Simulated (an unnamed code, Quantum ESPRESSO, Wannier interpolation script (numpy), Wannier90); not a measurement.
# 2H TaSe2 monolayer: intrinsic spin Hall effect, part 2 of 3

How well does 2H TaSe2 monolayer turn a charge current into a spin current?

Quantum ESPRESSO and Wannier90; PBE, plane waves, spinors with spin–orbit coupling; Wannier interpolation.

So far. Step 4 (SCF on spinors): The run, held to time reversal, converged; its Fermi energy lies at 1.04 eV on this program's zero.

## Step 8: Wannier90

Level of this step: PBE plane-wave DFT on spinors with spin-orbit coupling, PseudoDojo norm-conserving fully relativistic potentials; Wannier functions (Wannier90).

The subspace is chosen for smoothness across the zone with the frozen states kept; with no localisation steps the functions are the projections of the trial orbitals on that subspace.

w.win reads:

```
num_wann = 28
num_bands = 94
exclude_bands = 1-28
dis_win_max = 21.91
dis_froz_max = 4.04
dis_num_iter = 100
dis_conv_tol = 1e-7
dis_mix_ratio = 0.8
num_iter = 0
conv_tol = 1e-6
conv_window = 4
num_print_cycles = 50
guiding_centres = true
spinors = true
spn_formatted = true
write_u_matrices = true
begin projections
f=0.000000,-0.000000,0.500000:s;d
f=0.333333,0.666667,0.600068:s;p
f=0.333333,0.666667,0.399932:s;p
end projections
begin unit_cell_cart
ang
 3.47141848 0.00000000 0.00000000
 -1.73570924 3.00633659 0.00000000
 0.00000000 0.00000000 16.76000000
end unit_cell_cart
begin atoms_frac
Ta 0.00000000 -0.00000000 0.50000000
Se 0.33333333 0.66666667 0.60006794
Se 0.33333333 0.66666667 0.39993206
end atoms_frac
mp_grid = 5 5 1
begin kpoints
 0.0000000000 0.0000000000 0.0000000000
 0.0000000000 0.2000000000 0.0000000000
 0.0000000000 0.4000000000 0.0000000000
 ... (the rest of the uniform mesh)
end kpoints
```

On the command line:

```bash
$ OMP_NUM_THREADS=1 mpirun -n 4 wannier90.x w > wannier90.out
```

What it wrote:

```text
[excerpt: banners, tables of k-points and intermediate centres left out]
                                    SYSTEM
                                    ------
                              Lattice Vectors (Ang)
                    a_1     3.471418   0.000000   0.000000
                    a_2    -1.735709   3.006337   0.000000
                    a_3     0.000000   0.000000  16.760000
                   Unit Cell Volume:     174.91159  (Ang^3)
                        Reciprocal-Space Vectors (Ang^-1)
                    b_1     1.809976   1.044990  -0.000000
                    b_2     0.000000   2.089981   0.000000
                    b_3     0.000000  -0.000000   0.374892
 *----------------------------------------------------------------------------*
 |   Site       Fractional Coordinate          Cartesian Coordinate (Ang)     |
 +----------------------------------------------------------------------------+
 | ta   1   0.00000   0.00000   0.50000   |    0.00000   0.00000   8.38000    |
 | se   1   0.33333   0.66667   0.60007   |   -0.00000   2.00422  10.05714    |
 | se   2   0.33333   0.66667   0.39993   |   -0.00000   2.00422   6.70286    |
 *----------------------------------------------------------------------------*
                                ------------
                                K-POINT GRID
                                ------------
             Grid size =  5 x  5 x  1      Total points =   25
 *---------------------------------- MAIN ------------------------------------*
 |  Number of Wannier Functions               :                28             |
 |  Number of Objective Wannier Functions     :                28             |
[... cut ...]
 | Iter  Delta Spread     RMS Gradient      Spread (Ang^2)            |<-- CONV
 +--------------------------------------------------------------------+<-- CONV
 Initial State
      0     0.476E+02     0.0000000000       47.5626780071             <-- CONV
 Final State
  WF centre and spread    1  ( -0.000197,  0.000114,  8.380000 )     2.50079329
  WF centre and spread    2  ( -0.000198,  0.000114,  8.380000 )     2.50079329
  WF centre and spread    3  (  0.000006, -0.000003,  8.380000 )     1.84047304
  WF centre and spread    4  (  0.000006, -0.000003,  8.380000 )     1.84047304
  WF centre and spread    5  ( -0.000014,  0.030981,  8.380000 )     1.21068287
  WF centre and spread    6  ( -0.000014,  0.030981,  8.380000 )     1.21068287
  WF centre and spread    7  ( -0.000000, -0.031419,  8.380000 )     1.21068301
  WF centre and spread    8  ( -0.000000, -0.031419,  8.380000 )     1.21068301
  WF centre and spread    9  ( -0.000010, -0.137844,  8.380000 )     1.83653563
  WF centre and spread   10  ( -0.000010, -0.137844,  8.380000 )     1.83653561
  WF centre and spread   11  ( -0.000008,  0.138716,  8.380000 )     1.83682636
  WF centre and spread   12  ( -0.000008,  0.138716,  8.380000 )     1.83682638
  WF centre and spread   13  ( -0.000017,  2.004234, 10.043199 )     1.14617630
  WF centre and spread   14  ( -0.000017,  2.004234, 10.043199 )     1.14617631
  WF centre and spread   15  ( -0.000017,  2.004234, 10.042266 )     1.96328859
  WF centre and spread   16  ( -0.000017,  2.004234, 10.042266 )     1.96328862
  WF centre and spread   17  (  0.000005,  2.018383, 10.015973 )     1.78161966
  WF centre and spread   18  (  0.000005,  2.018383, 10.015973 )     1.78161974
  WF centre and spread   19  ( -0.000005,  1.989588, 10.015989 )     1.78158775
  WF centre and spread   20  ( -0.000005,  1.989588, 10.015989 )     1.78158777
  WF centre and spread   21  ( -0.000017,  2.004234,  6.716801 )     1.14617632
  WF centre and spread   22  ( -0.000017,  2.004234,  6.716801 )     1.14617631
  WF centre and spread   23  ( -0.000017,  2.004234,  6.717734 )     1.96328864
  WF centre and spread   24  ( -0.000017,  2.004234,  6.717734 )     1.96328860
  WF centre and spread   25  (  0.000005,  2.018383,  6.744027 )     1.78161972
  WF centre and spread   26  (  0.000005,  2.018383,  6.744027 )     1.78161971
  WF centre and spread   27  ( -0.000005,  1.989588,  6.744011 )     1.78158782
  WF centre and spread   28  ( -0.000005,  1.989588,  6.744011 )     1.78158774
  Sum of centres and spreads ( -0.000584, 32.066846,234.640000 )    47.56267799
         Spreads (Ang^2)       Omega I      =    36.243383694
        ================       Omega D      =     0.101705005
                               Omega OD     =    11.217589308
    Final Spread (Ang^2)       Omega Total  =    47.562678007
 Writing checkpoint file w.chk... done
 *---------------------------------------------------------------------------*
 |                               PLOTTING                                    |
 *---------------------------------------------------------------------------*
 All done: wannier90 exiting
```

Read from the output:

* gauge-invariant spread: 36.24 Å²
* diagonal spread: 0.1017 Å²
* off-diagonal spread: 11.22 Å²
* total spread: 47.56 Å²

## Step 9: Check of the interpolation

Before any sum the model is held against the path.

w.win reads:

```
(the same file with)
geninterp = true
```

On the command line:

```bash
$ OMP_NUM_THREADS=1 postw90.x w > geninterp.out
```

What it wrote:

```text
[excerpt: banners, tables of k-points and intermediate centres left out]
                                    SYSTEM
                                    ------
                              Lattice Vectors (Ang)
                    a_1     3.471418   0.000000   0.000000
                    a_2    -1.735709   3.006337   0.000000
                    a_3     0.000000   0.000000  16.760000
                   Unit Cell Volume:     174.91159  (Ang^3)
                        Reciprocal-Space Vectors (Ang^-1)
                    b_1     1.809976   1.044990  -0.000000
                    b_2     0.000000   2.089981   0.000000
                    b_3     0.000000  -0.000000   0.374892
 *----------------------------------------------------------------------------*
 |   Site       Fractional Coordinate          Cartesian Coordinate (Ang)     |
 +----------------------------------------------------------------------------+
 | ta   1   0.00000   0.00000   0.50000   |    0.00000   0.00000   8.38000    |
 | se   1   0.33333   0.66667   0.60007   |   -0.00000   2.00422  10.05714    |
 | se   2   0.33333   0.66667   0.39993   |   -0.00000   2.00422   6.70286    |
 *----------------------------------------------------------------------------*
 *-------------------------------- POSTW90 -----------------------------------*
 |  Number of Wannier Functions               :                28             |
 |  Number of electrons per state             :                 1             |
 |  Scissor shift applied to conduction bands :             0.000             |
 |  Number of valence bands                   :       not defined             |
 |  Fermi energy (eV)                         :             0.000             |
 |  Output verbosity (1=low, 5=high)          :                 1             |
[... cut ...]
 *----------------------------------------------------------------------------*
 *----------------------------------------------------------------------------*
 *------------------------Generic Band Interpolation--------------------------*
 |  Compute Properties at given k-points      :                 T             |
 |  Calculate band gradients                  :                 F             |
 |  Write data into a single file             :                 T             |
 *----------------------------------------------------------------------------*
 *---------------------------------- K-MESH ----------------------------------*
 +----------------------------------------------------------------------------+
 |                    Distance to Nearest-Neighbour Shells                    |
 |                    ------------------------------------                    |
 |          Shell             Distance (Ang^-1)          Multiplicity         |
 |          -----             -----------------          ------------         |
 +----------------------------------------------------------------------------+
 | The b-vectors are chosen automatically                                     |
 | The following shells are used:                       1,  2                 |
 +----------------------------------------------------------------------------+
 |                        Shell   # Nearest-Neighbours                        |
 |                        -----   --------------------                        |
 |                          1               2                                 |
 |                          2               6                                 |
 +----------------------------------------------------------------------------+
 | Completeness relation is fully satisfied [Eq. (B1), PRB 56, 12847 (1997)]  |
 +----------------------------------------------------------------------------+
 |                  b_k Vectors (Ang^-1) and Weights (Ang^2)                  |
 |                  ----------------------------------------                  |
 |            No.         b_k(x)      b_k(y)      b_k(z)        w_b           |
 |            ---        --------------------------------     --------        |
 +----------------------------------------------------------------------------+
 |                           b_k Directions (Ang^-1)                          |
 |                           -----------------------                          |
 |            No.           x           y           z                         |
 |            ---        --------------------------------                     |
 +----------------------------------------------------------------------------+
 Reading restart information from file w.chk :
 written on   at 22:58:13 ... done
 *---------------------------------------------------------------------------*
 |                      Generic Band Interpolation routines                  |
 *---------------------------------------------------------------------------*
 |                                All done.                                  |
 *---------------------------------------------------------------------------*
 *===========================================================================*
 *===========================================================================*
 All done: postw90 exiting
```

Wannier model against the run's bands. Electronic bands along the path, in eV, zero at the Fermi level; # counts the bands kept:

| point | #9 | #10 | #11 | #12 | #13 | #14 | #15 | #16 |
| --- | --- | --- | --- | --- | --- | --- | --- | --- |
| Γ | -1.11 | -1.11 | -0.78 | -0.78 | 0.68 | 0.68 | 2.97 | 2.97 |
| M | -1.62 | -1.62 | -0.93 | -0.93 | -0.23 | -0.23 | 2.93 | 2.93 |
| K | -2.94 | -2.71 | -1.77 | -1.72 | 0.44 | 0.81 | 2.03 | 2.06 |
| Γ | -1.11 | -1.11 | -0.78 | -0.78 | 0.68 | 0.68 | 2.97 | 2.97 |

The same for DFT:

| point | #9 | #10 | #11 | #12 | #13 | #14 | #15 | #16 |
| --- | --- | --- | --- | --- | --- | --- | --- | --- |
| Γ | -1.11 | -1.11 | -0.78 | -0.78 | 0.68 | 0.68 | 2.97 | 2.97 |
| M | -1.64 | -1.64 | -0.98 | -0.98 | -0.36 | -0.36 | 2.97 | 2.97 |
| K | -2.89 | -2.65 | -1.79 | -1.74 | 0.44 | 0.83 | 2.04 | 2.06 |
| Γ | -1.11 | -1.11 | -0.78 | -0.78 | 0.68 | 0.68 | 2.97 | 2.97 |

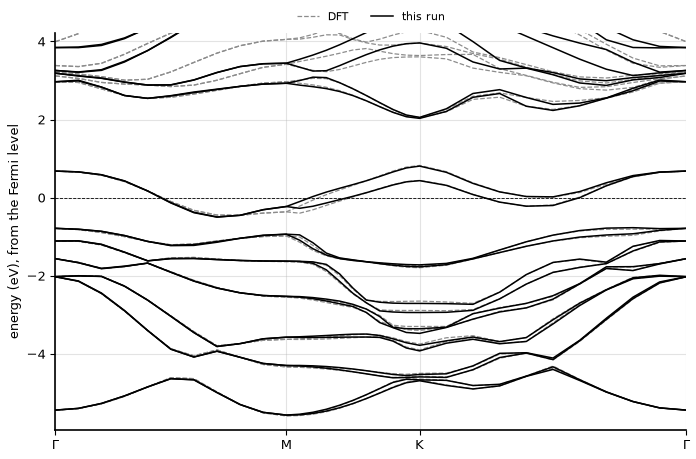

Electronic bands along the path; dashed: DFT.

This step gave:

- miss along the path near the Fermi energy, r.m.s.: 0.035 eV
- miss along the path near the Fermi energy, largest: 0.1361 eV

## Step 10: Berry-phase sums

The spin Berry curvature peaks sharply where spin–orbit coupling splits states near the Fermi energy, so the sum is repeated on finer meshes, and a temperature smooths the occupation step.

A script takes Wannier90's subspace and gauge as they are, with no iterations of its own, and reads the exact spin matrices. Pairs of states closer than 0.02 eV are damped in the spin and orbital sums (the key broadening serves the optics alone). Meshes are rounded to multiples of the Wannier mesh, and the results are averaged over the point group, which imposes its zeros and equalities. The cell holds 16.8 Å along the normal, vacuum included. Logs give S/cm of that cell; tables and results give the sheet's conductance, and components with a current or field along the normal have no meaning.

berry.in reads:

```
seed = w
model = wannier90
reduce_mesh = true
fermi_energy = 1.03804
temperature = 300
threads = 4
electrons = 17
meshes = 55 55 1  115 115 1  175 175 1
outer_window = -13.2 21.91
frozen_window = -13.2 4.04
broadening = 0.1
plane = -0.5 -0.5 -0.0  1 0 0  0 1 0
plane_points = 61
node_window = 0.2
node_mesh = 14
```

On the command line:

```bash
$ python berry.py berry.in
```

What it wrote:

```text
Wannier interpolation of Berry-phase quantities

 bands 94, functions 28, k-points 25 (5 5 1), neighbours 8
 states in the outer window: 76 to 92; frozen: 20 to 22
 subspace: Omega_I = 36.2434 A^2 [...]; least singular value of the projections 2.86e-01; [...]; share on the trial orbitals 0.9571
 total spread 47.5627 A^2
   n      centre (A)                     spread (A^2)
   1   -0.0002    0.0001    8.3800     2.5008
   2   -0.0002    0.0001    8.3800     2.5008
   3    0.0000    0.0000    8.3800     1.8405
   4    0.0000    0.0000    8.3800     1.8405
   5    0.0000    0.0310    8.3800     1.2107
   6    0.0000    0.0310    8.3800     1.2107
[...]
sums are averaged over 24 operations of the point group (12 with time reversal)
 Fermi level of the model for 17 electrons at 300 K: 1.0222 eV (-16 meV from the typed one)
 model ready after 1 s

 anomalous Hall conductivity at the Fermi level (S/cm)
   mesh            T = 0: yz          zx          xy    |  T: yz          zx          xy       seconds   points summed
   55   55    1          0.0         0.0         0.0  |         0.0         0.0         0.0       1.0      3025
  115  115    1          0.0         0.0         0.0  |         0.0         0.0         0.0       0.5      1400
  175  175    1          0.0         0.0         0.0  |         0.0         0.0         0.0       1.0      3000
 mesh 55 55 1: spin Hall z:xy x:yz y:zx     -52.5       9.8       3.9; orbital     203.4     -32.4     172.4; Nernst   0.000   0.000   0.000
 mesh 115 115 1: spin Hall z:xy x:yz y:zx     -52.5       9.8       3.9; orbital     203.5     -32.5     172.4; Nernst   0.000   0.000   0.000
 mesh 175 175 1: spin Hall z:xy x:yz y:zx     -52.5       9.8       3.9; orbital     203.5     -32.5     172.4; Nernst   0.000   0.000   0.000
 largest part removed by the averaging on the shifted mesh 55 55 1 (noise of model and mesh): ahc 0, shc 0, ohc 0

 at the Fermi level, T = 300 K: states below 17.000, density of states 2.435 /eV a cell
[...]
plasma energies xx yy zz (eV):    2.088    2.088    0.000
[...]
spin Hall conductivity ((hbar/e) S/cm); rows current, columns field
   x         0.0        0.0        0.0
             0.0        0.0        9.8
             0.0       -3.9        0.0
   y         0.0        0.0       -9.8
             0.0        0.0        0.0
             3.9        0.0        0.0
   z         0.0      -52.5        0.0
            52.5        0.0        0.0
             0.0        0.0        0.0
 orbital (atom-centred) Hall conductivity ((hbar/e) S/cm); rows current, columns field
   x         0.0        0.0        0.0
             0.0        0.0      -32.5
             0.0     -172.4        0.0
   y         0.0        0.0       32.5
             0.0        0.0        0.0
           172.4        0.0        0.0
   z         0.0      203.5        0.0
          -203.5        0.0        0.0
             0.0        0.0        0.0
[...]
curvature map on 61 x 61 points: largest |Omega| x y z (A^2)        0.0        0.0        4.0

 touching points of neighbouring bands within 0.2 eV: 0 found (0 s; the search isn't exhaustive)
    k (fractional)              lower band  E-EF (eV)  Chern number

 done after 5 s
```

Wall time 5.2 s (4 threads); peak memory 0.2 GiB.

The model follows the run's bands within 1.5 eV of the Fermi energy to 35 meV r.m.s. and 136 meV at worst, inside the 50 and 400 meV that were set as limits.

On the meshes from coarse to fine the spin Hall component z:xy at 300 K reads -0.227, -0.227 and -0.227 (hbar/e) e²/h. The last step changes it by under 1 %, so at the Fermi energy the sum has settled for this model.

T = 300 K, mesh [175, 175, 1]. The spin Hall conductivity, z:xy by shift of the Fermi energy, zero at the neutral filling:

| shift of the Fermi energy (eV) | spin Hall conductivity, z:xy ((hbar/e) e²/h) |
| --- | --- |
| -1.50 | -0.019 |
| -1.25 | 0.138 |
| -1.00 | 0.887 |
| -0.75 | 0.094 |
| -0.50 | 0.042 |
| -0.25 | -0.091 |
| 0.00 | -0.227 |
| 0.25 | -0.151 |
| 0.50 | -0.165 |
| 0.75 | -0.054 |
| 1.00 | 0.029 |
| 1.25 | 0.029 |
| 1.50 | 0.029 |

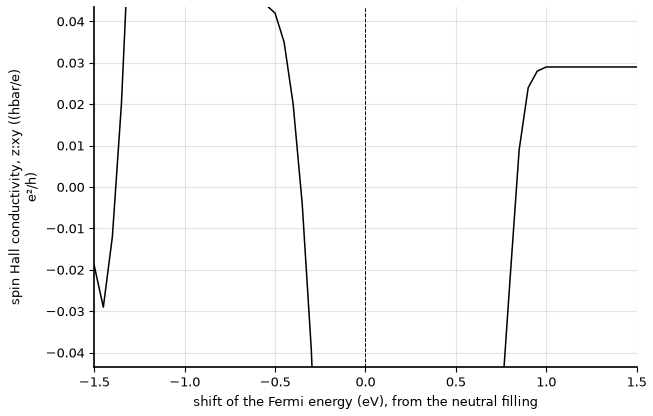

Spin Hall conductivity, z:xy against shift of the Fermi energy.

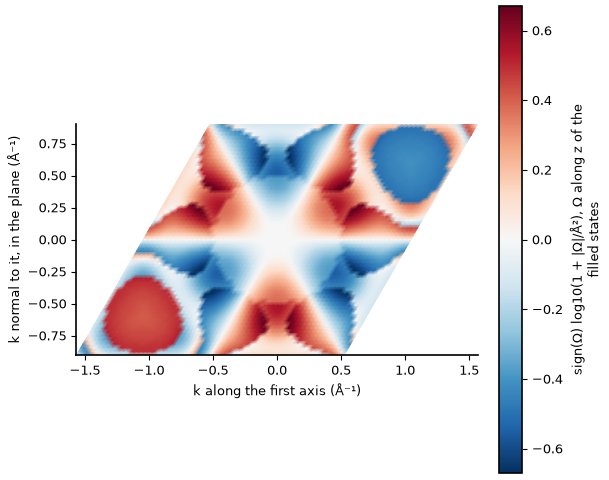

Sign(Ω) log10(1 + |Ω|/Å²), Ω along z of the filled states over k along [1.0, 0.0, 0.0] and k along [0.0, 1.0, 0.0].

(Continued in part 3 of 3.)

[Logs and program files are shortened in this print: banners, set-up blocks, solver, clock and traceback lines can be left out without a mark of their own.]

[Logs are printed without paths, hosts, clocks, repeated set-up lines and the standing remarks that a program may print on its own settings, such as how far it seeks lower states.]

[Hosts, paths, dates, database ids (printed as entryN), source tags and the programs' standing remarks are cut or masked in the printed files.]

[Where a cell is said to come from a database of computed structures, the database is the Materials Project.]

[Lattice constants of own cells that a recipe calls measured were typed without a cited source.]

[This study's Quantum ESPRESSO runs used version 7.5.]
